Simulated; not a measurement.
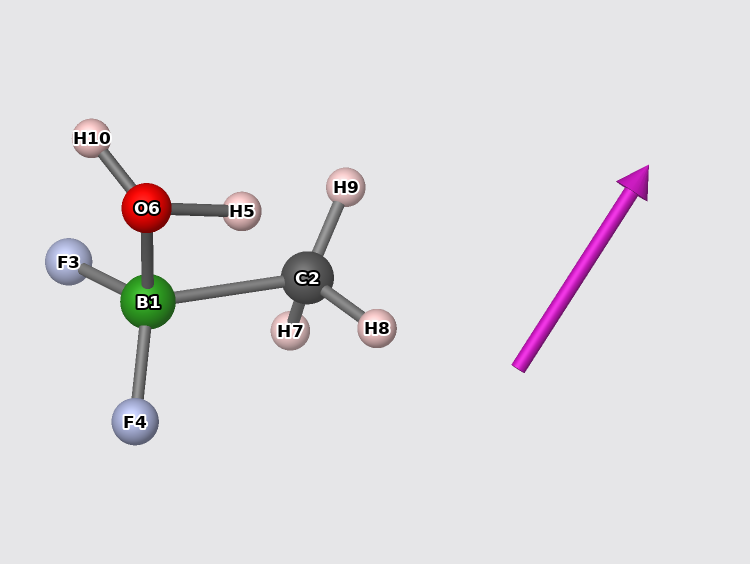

The arrow beside the molecule shows the direction of the dipole moment, from the negative to the positive end (its length means nothing). The geometry was computed by a saddle-point search with PBE0-D4/def2-TZVP. Level of theory: RKS PBE0-D4/def2-TZVP.

**Estimate the dipole moment.**

3.07 D; it points from the side of F4 to the side of H9 (the outermost atoms at the two ends).

Time and hardware: a run of the PBE0-D4/def2-TZVP vibrational analysis behind this (10 atoms in its input) took 2.5 min of wall time on 4 threads of Arm Neoverse N1. The host was shared, and the program was a development build.
